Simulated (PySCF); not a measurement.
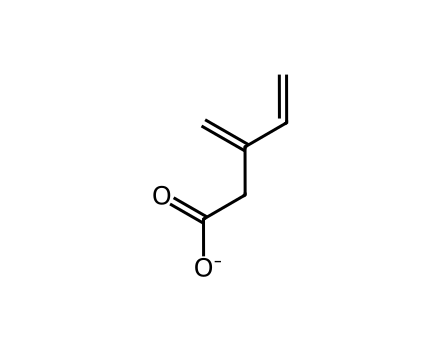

Source: calculation with PySCF.

Charge −1, singlet.

Transcribe the drawing into SMILES.

Answer. C=CC(=C)CC(=O)[O-]

Give the formula, hydrogens included.

Answer. C6H7O2, charge -1.

An optimisation with GFN2-xTB gave a structure of which point group?

Answer. C1. Other conformers may differ.

Timing: the TDDFT B3LYP/def2-SVPD run behind this (15 atoms in its input) took 48 s of wall time on one thread of Intel Xeon, with a peak memory of 0.85 GiB. The host was shared with other jobs, which can slow a run.
